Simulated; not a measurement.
## Run report: CH$_{6}$OSSi, molecular dynamics (part 1 of 4)

CH$_{6}$OSSi, computed with UKS PBE-D4/def2-SVP.

It belongs to a series of runs on one base structure; here: dynamics from the highest image of the converged band. Figures and captions count atoms from 1; the log counts them from 0 in places.

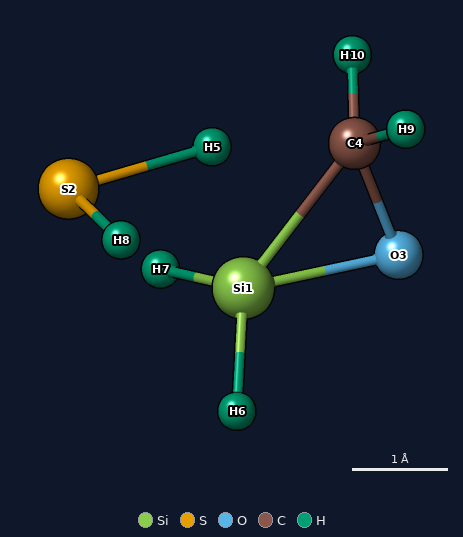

Figure 1. The structure as given in the input (ball-and-stick view, seen at a tilt; atoms are numbered from 1 in the order of the input). Bond lengths as drawn: C–H 1.11 Å, C–O 1.46 Å, C–Si 1.96 Å, H–S 1.36 to 1.65 Å, H–Si 1.49 Å and O–Si 1.70 Å.

Input file:
```yaml
crystal:
  periodic: [false, false, false]
  atoms:
    - { symbol: Si, position_ang: [-0.293084, 0.958008, -0.019423] }
    - { symbol: S, position_ang: [2.176602, 0.143549, 0.151337] }
    - { symbol: O, position_ang: [-1.812521, 0.195698, -0.141031] }
    - { symbol: C, position_ang: [-0.856057, -0.8913, -0.359774] }
    - { symbol: H, position_ang: [0.722599, -0.564848, -0.17426] }
    - { symbol: H, position_ang: [-0.203962, 1.634756, 1.309977] }
    - { symbol: H, position_ang: [0.046686, 1.730944, -1.249298] }
    - { symbol: H, position_ang: [2.023967, -0.20405, 1.460008] }
    - { symbol: H, position_ang: [-0.91966, -1.689183, 0.41042] }
    - { symbol: H, position_ang: [-0.88467, -1.313573, -1.387959] }
magnetization:
  spin_polarized: true
basis:
  gaussian: { orbitals: def2-SVP }
hamiltonian:
  xc: pbe
  dispersion: d4
md:
  timestep: 0.5
  n_steps: 200
  ensemble: nve
  temperature: 300.0
  initial_velocities: maxwell_boltzmann
  seed: 10934
```

Launch command:
```bash
dft run input.yaml --threads 2 --pin off --max-ram 3072MiB --backend cpu --events-out ev --progress --plain --runs-dir out
```

Output:
```
Engine: dft, x86_64-unknown-linux-gnu
Functional definition: PBE
  parameter kappa = 0.804
  parameter beta = 0.06672455060314922
  exchange = pbe_x(kappa = kappa, mu = beta*pi^2/3)
  correlation = pbe_c(beta = beta)
1050 factors; their error is unknown
mean field evaluation 1: about -21865.8579 eV, gradient 3.7e1 eV
mean field evaluation 2: about -21811.9846 eV, gradient 1.1e2 eV
mean field evaluation 4: about -21871.6697 eV, gradient 1.2e1 eV
mean field evaluation 8: about -21872.2525 eV, gradient 3.0e-1 eV
mean field evaluation 16: about -21872.1854 eV, gradient 1.0e-4 eV
mean field -21872.18535618 eV, -803.7879863399 hartree, gradient 2.5e-5 eV, S^2 0.000000; 0 other end points of the search recorded, 0 dependent functions left out
the calculation of the forces begins
reference -21872.18538724 eV, -803.7879874812 hartree; 25, 25 occupied and 69, 69 virtual orbitals, 1050 factors
md step     0: t =     0.00 fs  T =   300.0 K  F+E_penalty+E_count = -21872.40023810 eV  E_kin = 0.310224 eV  conserved = -21872.09001411 eV  (30 SCF iters)
these checks for a lower state are left out or cut short: starts, cluster_reference, orbital_swaps, neighbouring_geometries, increment
1050 factors; their error is unknown
mean field -21872.18251384 eV, -803.7878818858 hartree, gradient 1.3e-5 eV, S^2 0.000000; 0 other end points of the search recorded, 0 dependent functions left out
the calculation of the forces begins
reference -21872.18254484 eV, -803.7878830250 hartree; 25, 25 occupied and 69, 69 virtual orbitals, 1050 factors
md step     1: t =     0.50 fs  T =   297.2 K  F+E_penalty+E_count = -21872.39727653 eV  E_kin = 0.307298 eV  conserved = -21872.08997840 eV  (32 SCF iters)
[... from here on the SCF iterations and repeated set-up lines of each step are left out, up to the last step ...]
md step     2: t =     1.00 fs  T =   289.2 K  F+E_penalty+E_count = -21872.38895609 eV  E_kin = 0.299073 eV  conserved = -21872.08988280 eV  (32 SCF iters)
md step     3: t =     1.50 fs  T =   277.6 K  F+E_penalty+E_count = -21872.37676144 eV  E_kin = 0.287019 eV  conserved = -21872.08974253 eV  (32 SCF iters)
md step     4: t =     2.00 fs  T =   264.3 K  F+E_penalty+E_count = -21872.36287400 eV  E_kin = 0.273289 eV  conserved = -21872.08958544 eV  (31 SCF iters)
md step     5: t =     2.50 fs  T =   251.7 K  F+E_penalty+E_count = -21872.34972708 eV  E_kin = 0.260280 eV  conserved = -21872.08944689 eV  (31 SCF iters)
md step     6: t =     3.00 fs  T =   241.9 K  F+E_penalty+E_count = -21872.33946423 eV  E_kin = 0.250108 eV  conserved = -21872.08935633 eV  (32 SCF iters)
md step     7: t =     3.50 fs  T =   236.1 K  F+E_penalty+E_count = -21872.33349105 eV  E_kin = 0.244165 eV  conserved = -21872.08932572 eV  (32 SCF iters)
md step     8: t =     4.00 fs  T =   234.9 K  F+E_penalty+E_count = -21872.33229042 eV  E_kin = 0.242945 eV  conserved = -21872.08934583 eV  (32 SCF iters)
md step     9: t =     4.50 fs  T =   238.1 K  F+E_penalty+E_count = -21872.33556499 eV  E_kin = 0.246175 eV  conserved = -21872.08939049 eV  (31 SCF iters)
md step    10: t =     5.00 fs  T =   244.9 K  F+E_penalty+E_count = -21872.34263499 eV  E_kin = 0.253206 eV  conserved = -21872.08942864 eV  (31 SCF iters)
md step    11: t =     5.50 fs  T =   254.8 K  F+E_penalty+E_count = -21872.35291827 eV  E_kin = 0.263482 eV  conserved = -21872.08943646 eV  (30 SCF iters)
md step    12: t =     6.00 fs  T =   267.8 K  F+E_penalty+E_count = -21872.36631090 eV  E_kin = 0.276906 eV  conserved = -21872.08940452 eV  (31 SCF iters)
md step    13: t =     6.50 fs  T =   284.3 K  F+E_penalty+E_count = -21872.38335061 eV  E_kin = 0.294010 eV  conserved = -21872.08934097 eV  (31 SCF iters)
md step    14: t =     7.00 fs  T =   305.4 K  F+E_penalty+E_count = -21872.40512069 eV  E_kin = 0.315852 eV  conserved = -21872.08926880 eV  (31 SCF iters)
md step    15: t =     7.50 fs  T =   332.4 K  F+E_penalty+E_count = -21872.43291724 eV  E_kin = 0.343692 eV  conserved = -21872.08922550 eV  (31 SCF iters)
md step    16: t =     8.00 fs  T =   366.0 K  F+E_penalty+E_count = -21872.46770967 eV  E_kin = 0.378449 eV  conserved = -21872.08926070 eV  (31 SCF iters)
md step    17: t =     8.50 fs  T =   406.2 K  F+E_penalty+E_count = -21872.50943163 eV  E_kin = 0.420000 eV  conserved = -21872.08943178 eV  (31 SCF iters)
md step    18: t =     9.00 fs  T =   451.0 K  F+E_penalty+E_count = -21872.55616355 eV  E_kin = 0.466365 eV  conserved = -21872.08979850 eV  (31 SCF iters, 3 dispersion substeps)
md step    19: t =     9.50 fs  T =   496.0 K  F+E_penalty+E_count = -21872.60334309 eV  E_kin = 0.512944 eV  conserved = -21872.09039885 eV  (31 SCF iters, 3 dispersion substeps)
md step    20: t =    10.00 fs  T =   534.0 K  F+E_penalty+E_count = -21872.64337448 eV  E_kin = 0.552176 eV  conserved = -21872.09119849 eV  (31 SCF iters, 3 dispersion substeps)
md step    21: t =    10.50 fs  T =   555.4 K  F+E_penalty+E_count = -21872.66638119 eV  E_kin = 0.574368 eV  conserved = -21872.09201355 eV  (31 SCF iters, 3 dispersion substeps)
md step    22: t =    11.00 fs  T =   551.9 K  F+E_penalty+E_count = -21872.66317245 eV  E_kin = 0.570718 eV  conserved = -21872.09245418 eV  (31 SCF iters, 3 dispersion substeps)
md step    23: t =    11.50 fs  T =   521.3 K  F+E_penalty+E_count = -21872.63106953 eV  E_kin = 0.539061 eV  conserved = -21872.09200850 eV  (31 SCF iters, 3 dispersion substeps)
md step    24: t =    12.00 fs  T =   474.3 K  F+E_penalty+E_count = -21872.58093821 eV  E_kin = 0.490495 eV  conserved = -21872.09044355 eV  (32 SCF iters, 3 dispersion substeps)
md step    25: t =    12.50 fs  T =   436.2 K  F+E_penalty+E_count = -21872.53946580 eV  E_kin = 0.451108 eV  conserved = -21872.08835791 eV  (33 SCF iters, 3 dispersion substeps)
md step    26: t =    13.00 fs  T =   437.3 K  F+E_penalty+E_count = -21872.53934125 eV  E_kin = 0.452206 eV  conserved = -21872.08713516 eV  (32 SCF iters, 3 dispersion substeps)
md step    27: t =    13.50 fs  T =   494.5 K  F+E_penalty+E_count = -21872.59908889 eV  E_kin = 0.511312 eV  conserved = -21872.08777645 eV  (32 SCF iters, 3 dispersion substeps)
md step    28: t =    14.00 fs  T =   598.8 K  F+E_penalty+E_count = -21872.70902222 eV  E_kin = 0.619214 eV  conserved = -21872.08980795 eV  (32 SCF iters, 3 dispersion substeps)
md step    29: t =    14.50 fs  T =   721.5 K  F+E_penalty+E_count = -21872.83791993 eV  E_kin = 0.746103 eV  conserved = -21872.09181645 eV  (33 SCF iters, 3 dispersion substeps)
md step    30: t =    15.00 fs  T =   832.1 K  F+E_penalty+E_count = -21872.95330049 eV  E_kin = 0.860473 eV  conserved = -21872.09282726 eV  (31 SCF iters, 3 dispersion substeps)
md step    31: t =    15.50 fs  T =   912.6 K  F+E_penalty+E_count = -21873.03645256 eV  E_kin = 0.943657 eV  conserved = -21872.09279548 eV  (32 SCF iters, 3 dispersion substeps)
md step    32: t =    16.00 fs  T =   959.5 K  F+E_penalty+E_count = -21873.08434953 eV  E_kin = 0.992176 eV  conserved = -21872.09217399 eV  (32 SCF iters, 3 dispersion substeps)
md step    33: t =    16.50 fs  T =   979.0 K  F+E_penalty+E_count = -21873.10372733 eV  E_kin = 1.012326 eV  conserved = -21872.09140136 eV  (32 SCF iters, 3 dispersion substeps)
md step    34: t =    17.00 fs  T =   980.5 K  F+E_penalty+E_count = -21873.10464442 eV  E_kin = 1.013931 eV  conserved = -21872.09071314 eV  (32 SCF iters, 3 dispersion substeps)
md step    35: t =    17.50 fs  T =   973.3 K  F+E_penalty+E_count = -21873.09669360 eV  E_kin = 1.006519 eV  conserved = -21872.09017479 eV  (32 SCF iters, 3 dispersion substeps)
md step    36: t =    18.00 fs  T =   965.1 K  F+E_penalty+E_count = -21873.08771230 eV  E_kin = 0.997946 eV  conserved = -21872.08976655 eV  (32 SCF iters, 3 dispersion substeps)
md step    37: t =    18.50 fs  T =   961.6 K  F+E_penalty+E_count = -21873.08384709 eV  E_kin = 0.994399 eV  conserved = -21872.08944767 eV  (32 SCF iters, 3 dispersion substeps)
md step    38: t =    19.00 fs  T =   967.9 K  F+E_penalty+E_count = -21873.09002263 eV  E_kin = 1.000835 eV  conserved = -21872.08918761 eV  (33 SCF iters, 3 dispersion substeps)
md step    39: t =    19.50 fs  T =   987.7 K  F+E_penalty+E_count = -21873.11032052 eV  E_kin = 1.021347 eV  conserved = -21872.08897376 eV  (31 SCF iters, 3 dispersion substeps)
md step    40: t =    20.00 fs  T =  1024.4 K  F+E_penalty+E_count = -21873.14812134 eV  E_kin = 1.059310 eV  conserved = -21872.08881109 eV  (31 SCF iters, 3 dispersion substeps)
md step    41: t =    20.50 fs  T =  1080.5 K  F+E_penalty+E_count = -21873.20601582 eV  E_kin = 1.117295 eV  conserved = -21872.08872116 eV  (32 SCF iters, 3 dispersion substeps)
md step    42: t =    21.00 fs  T =  1157.3 K  F+E_penalty+E_count = -21873.28548936 eV  E_kin = 1.196745 eV  conserved = -21872.08874457 eV  (31 SCF iters, 3 dispersion substeps)
md step    43: t =    21.50 fs  T =  1254.6 K  F+E_penalty+E_count = -21873.38631565 eV  E_kin = 1.297370 eV  conserved = -21872.08894596 eV  (32 SCF iters, 3 dispersion substeps)
md step    44: t =    22.00 fs  T =  1369.5 K  F+E_penalty+E_count = -21873.50559261 eV  E_kin = 1.416177 eV  conserved = -21872.08941543 eV  (31 SCF iters, 3 dispersion substeps)
md step    45: t =    22.50 fs  T =  1495.2 K  F+E_penalty+E_count = -21873.63645818 eV  E_kin = 1.546200 eV  conserved = -21872.09025824 eV  (31 SCF iters, 3 dispersion substeps)
md step    46: t =    23.00 fs  T =  1620.0 K  F+E_penalty+E_count = -21873.76674152 eV  E_kin = 1.675201 eV  conserved = -21872.09154007 eV  (31 SCF iters, 3 dispersion substeps)
md step    47: t =    23.50 fs  T =  1726.4 K  F+E_penalty+E_count = -21873.87839691 eV  E_kin = 1.785232 eV  conserved = -21872.09316514 eV  (31 SCF iters, 3 dispersion substeps)
md step    48: t =    24.00 fs  T =  1793.8 K  F+E_penalty+E_count = -21873.94962054 eV  E_kin = 1.854959 eV  conserved = -21872.09466152 eV  (31 SCF iters, 3 dispersion substeps)
md step    49: t =    24.50 fs  T =  1806.0 K  F+E_penalty+E_count = -21873.96260283 eV  E_kin = 1.867573 eV  conserved = -21872.09502977 eV  (31 SCF iters, 3 dispersion substeps)
md step    50: t =    25.00 fs  T =  1764.9 K  F+E_penalty+E_count = -21873.91824630 eV  E_kin = 1.825074 eV  conserved = -21872.09317184 eV  (31 SCF iters, 3 dispersion substeps)
md step    51: t =    25.50 fs  T =  1703.1 K  F+E_penalty+E_count = -21873.85040824 eV  E_kin = 1.761109 eV  conserved = -21872.08929939 eV  (31 SCF iters, 3 dispersion substeps)
md step    52: t =    26.00 fs  T =  1676.5 K  F+E_penalty+E_count = -21873.81971424 eV  E_kin = 1.733674 eV  conserved = -21872.08603977 eV  (30 SCF iters, 3 dispersion substeps)
md step    53: t =    26.50 fs  T =  1729.3 K  F+E_penalty+E_count = -21873.87463810 eV  E_kin = 1.788243 eV  conserved = -21872.08639480 eV  (31 SCF iters, 3 dispersion substeps)
md step    54: t =    27.00 fs  T =  1856.7 K  F+E_penalty+E_count = -21874.01002485 eV  E_kin = 1.920014 eV  conserved = -21872.09001039 eV  (32 SCF iters, 3 dispersion substeps)
md step    55: t =    27.50 fs  T =  2009.7 K  F+E_penalty+E_count = -21874.17190654 eV  E_kin = 2.078227 eV  conserved = -21872.09367940 eV  (32 SCF iters, 3 dispersion substeps)
md step    56: t =    28.00 fs  T =  2134.3 K  F+E_penalty+E_count = -21874.30223972 eV  E_kin = 2.207058 eV  conserved = -21872.09518134 eV  (32 SCF iters, 3 dispersion substeps)
md step    57: t =    28.50 fs  T =  2203.0 K  F+E_penalty+E_count = -21874.37269056 eV  E_kin = 2.278051 eV  conserved = -21872.09463992 eV  (32 SCF iters, 3 dispersion substeps)
md step    58: t =    29.00 fs  T =  2217.2 K  F+E_penalty+E_count = -21874.38589781 eV  E_kin = 2.292723 eV  conserved = -21872.09317514 eV  (32 SCF iters, 3 dispersion substeps)
md step    59: t =    29.50 fs  T =  2194.0 K  F+E_penalty+E_count = -21874.36043179 eV  E_kin = 2.268759 eV  conserved = -21872.09167282 eV  (31 SCF iters, 3 dispersion substeps)
md step    60: t =    30.00 fs  T =  2153.5 K  F+E_penalty+E_count = -21874.31743936 eV  E_kin = 2.226935 eV  conserved = -21872.09050462 eV  (32 SCF iters, 3 dispersion substeps)
md step    61: t =    30.50 fs  T =  2112.6 K  F+E_penalty+E_count = -21874.27427356 eV  E_kin = 2.184557 eV  conserved = -21872.08971619 eV  (32 SCF iters, 3 dispersion substeps)
md step    62: t =    31.00 fs  T =  2082.9 K  F+E_penalty+E_count = -21874.24311792 eV  E_kin = 2.153893 eV  conserved = -21872.08922467 eV  (32 SCF iters, 3 dispersion substeps)
md step    63: t =    31.50 fs  T =  2072.2 K  F+E_penalty+E_count = -21874.23176569 eV  E_kin = 2.142831 eV  conserved = -21872.08893434 eV  (32 SCF iters, 3 dispersion substeps)
md step    64: t =    32.00 fs  T =  2085.0 K  F+E_penalty+E_count = -21874.24485021 eV  E_kin = 2.156066 eV  conserved = -21872.08878394 eV  (32 SCF iters, 3 dispersion substeps)
md step    65: t =    32.50 fs  T =  2123.6 K  F+E_penalty+E_count = -21874.28476407 eV  E_kin = 2.196001 eV  conserved = -21872.08876305 eV  (31 SCF iters, 3 dispersion substeps)
md step    66: t =    33.00 fs  T =  2188.4 K  F+E_penalty+E_count = -21874.35185973 eV  E_kin = 2.262944 eV  conserved = -21872.08891534 eV  (32 SCF iters, 3 dispersion substeps)
md step    67: t =    33.50 fs  T =  2276.9 K  F+E_penalty+E_count = -21874.44378836 eV  E_kin = 2.354458 eV  conserved = -21872.08933007 eV  (31 SCF iters, 3 dispersion substeps)
md step    68: t =    34.00 fs  T =  2382.8 K  F+E_penalty+E_count = -21874.55414432 eV  E_kin = 2.464018 eV  conserved = -21872.09012589 eV  (32 SCF iters, 3 dispersion substeps)
md step    69: t =    34.50 fs  T =  2494.4 K  F+E_penalty+E_count = -21874.67083624 eV  E_kin = 2.579436 eV  conserved = -21872.09139990 eV  (32 SCF iters, 3 dispersion substeps)
md step    70: t =    35.00 fs  T =  2593.6 K  F+E_penalty+E_count = -21874.77507403 eV  E_kin = 2.681965 eV  conserved = -21872.09310883 eV  (32 SCF iters, 3 dispersion substeps)
md step    71: t =    35.50 fs  T =  2657.4 K  F+E_penalty+E_count = -21874.84279789 eV  E_kin = 2.747946 eV  conserved = -21872.09485174 eV  (32 SCF iters, 3 dispersion substeps)
md step    72: t =    36.00 fs  T =  2665.2 K  F+E_penalty+E_count = -21874.85162983 eV  E_kin = 2.755979 eV  conserved = -21872.09565087 eV  (32 SCF iters, 3 dispersion substeps)
md step    73: t =    36.50 fs  T =  2612.5 K  F+E_penalty+E_count = -21874.79576438 eV  E_kin = 2.701548 eV  conserved = -21872.09421644 eV  (32 SCF iters, 3 dispersion substeps)
md step    74: t =    37.00 fs  T =  2527.0 K  F+E_penalty+E_count = -21874.70343600 eV  E_kin = 2.613116 eV  conserved = -21872.09032012 eV  (32 SCF iters, 3 dispersion substeps)
md step    75: t =    37.50 fs  T =  2466.3 K  F+E_penalty+E_count = -21874.63672244 eV  E_kin = 2.550320 eV  conserved = -21872.08640230 eV  (32 SCF iters, 3 dispersion substeps)
md step    76: t =    38.00 fs  T =  2483.5 K  F+E_penalty+E_count = -21874.65419159 eV  E_kin = 2.568097 eV  conserved = -21872.08609429 eV  (30 SCF iters, 3 dispersion substeps)
md step    77: t =    38.50 fs  T =  2582.5 K  F+E_penalty+E_count = -21874.76023953 eV  E_kin = 2.670465 eV  conserved = -21872.08977497 eV  (30 SCF iters, 3 dispersion substeps)
md step    78: t =    39.00 fs  T =  2713.6 K  F+E_penalty+E_count = -21874.90003858 eV  E_kin = 2.806028 eV  conserved = -21872.09401080 eV  (31 SCF iters, 3 dispersion substeps)
md step    79: t =    39.50 fs  T =  2815.3 K  F+E_penalty+E_count = -21875.00718103 eV  E_kin = 2.911287 eV  conserved = -21872.09589383 eV  (31 SCF iters, 3 dispersion substeps)
md step    80: t =    40.00 fs  T =  2854.5 K  F+E_penalty+E_count = -21875.04707419 eV  E_kin = 2.951778 eV  conserved = -21872.09529638 eV  (31 SCF iters, 3 dispersion substeps)
md step    81: t =    40.50 fs  T =  2832.3 K  F+E_penalty+E_count = -21875.02235654 eV  E_kin = 2.928836 eV  conserved = -21872.09352030 eV  (31 SCF iters, 3 dispersion substeps)
md step    82: t =    41.00 fs  T =  2769.5 K  F+E_penalty+E_count = -21874.95562613 eV  E_kin = 2.863914 eV  conserved = -21872.09171175 eV  (31 SCF iters, 3 dispersion substeps)
md step    83: t =    41.50 fs  T =  2690.2 K  F+E_penalty+E_count = -21874.87229719 eV  E_kin = 2.781906 eV  conserved = -21872.09039123 eV  (31 SCF iters, 3 dispersion substeps)
md step    84: t =    42.00 fs  T =  2613.2 K  F+E_penalty+E_count = -21874.79185346 eV  E_kin = 2.702225 eV  conserved = -21872.08962841 eV  (31 SCF iters, 3 dispersion substeps)
md step    85: t =    42.50 fs  T =  2549.8 K  F+E_penalty+E_count = -21874.72594780 eV  E_kin = 2.636662 eV  conserved = -21872.08928578 eV  (31 SCF iters, 3 dispersion substeps)
md step    86: t =    43.00 fs  T =  2505.4 K  F+E_penalty+E_count = -21874.67995024 eV  E_kin = 2.590765 eV  conserved = -21872.08918571 eV  (31 SCF iters, 3 dispersion substeps)
md step    87: t =    43.50 fs  T =  2481.7 K  F+E_penalty+E_count = -21874.65544897 eV  E_kin = 2.566253 eV  conserved = -21872.08919597 eV  (31 SCF iters, 3 dispersion substeps)
md step    88: t =    44.00 fs  T =  2478.5 K  F+E_penalty+E_count = -21874.65224382 eV  E_kin = 2.562981 eV  conserved = -21872.08926294 eV  (32 SCF iters, 3 dispersion substeps)
md step    89: t =    44.50 fs  T =  2494.8 K  F+E_penalty+E_count = -21874.66919937 eV  E_kin = 2.579792 eV  conserved = -21872.08940688 eV  (31 SCF iters, 3 dispersion substeps)
md step    90: t =    45.00 fs  T =  2528.1 K  F+E_penalty+E_count = -21874.70396279 eV  E_kin = 2.614257 eV  conserved = -21872.08970559 eV  (31 SCF iters, 3 dispersion substeps)
md step    91: t =    45.50 fs  T =  2573.8 K  F+E_penalty+E_count = -21874.75180184 eV  E_kin = 2.661531 eV  conserved = -21872.09027083 eV  (31 SCF iters, 3 dispersion substeps)
md step    92: t =    46.00 fs  T =  2623.4 K  F+E_penalty+E_count = -21874.80398466 eV  E_kin = 2.712779 eV  conserved = -21872.09120583 eV  (31 SCF iters, 3 dispersion substeps)
md step    93: t =    46.50 fs  T =  2663.2 K  F+E_penalty+E_count = -21874.84647640 eV  E_kin = 2.753956 eV  conserved = -21872.09252064 eV  (32 SCF iters, 3 dispersion substeps)
md step    94: t =    47.00 fs  T =  2675.1 K  F+E_penalty+E_count = -21874.86029422 eV  E_kin = 2.766307 eV  conserved = -21872.09398754 eV  (31 SCF iters, 3 dispersion substeps)
md step    95: t =    47.50 fs  T =  2640.7 K  F+E_penalty+E_count = -21874.82561585 eV  E_kin = 2.730651 eV  conserved = -21872.09496495 eV  (32 SCF iters, 3 dispersion substeps)
md step    96: t =    48.00 fs  T =  2550.4 K  F+E_penalty+E_count = -21874.73177294 eV  E_kin = 2.637318 eV  conserved = -21872.09445484 eV  (30 SCF iters, 3 dispersion substeps)
md step    97: t =    48.50 fs  T =  2417.1 K  F+E_penalty+E_count = -21874.59133761 eV  E_kin = 2.499474 eV  conserved = -21872.09186383 eV  (30 SCF iters, 3 dispersion substeps)
md step    98: t =    49.00 fs  T =  2280.7 K  F+E_penalty+E_count = -21874.44668171 eV  E_kin = 2.358390 eV  conserved = -21872.08829169 eV  (30 SCF iters, 3 dispersion substeps)
md step    99: t =    49.50 fs  T =  2190.8 K  F+E_penalty+E_count = -21874.35196426 eV  E_kin = 2.265482 eV  conserved = -21872.08648187 eV  (29 SCF iters, 3 dispersion substeps)
md step   100: t =    50.00 fs  T =  2171.9 K  F+E_penalty+E_count = -21874.33395362 eV  E_kin = 2.245898 eV  conserved = -21872.08805609 eV  (30 SCF iters, 3 dispersion substeps)
md step   101: t =    50.50 fs  T =  2203.1 K  F+E_penalty+E_count = -21874.36968975 eV  E_kin = 2.278231 eV  conserved = -21872.09145897 eV  (29 SCF iters, 3 dispersion substeps)
```

The PBE-D4/def2-SVP dynamics run behind this (10 atoms in its input) took 6.1 min (wall time) on 2 threads of AMD EPYC 7B13 (Zen 3), with a peak memory of 0.17 GiB. The host was shared with other jobs. The program was a development build.
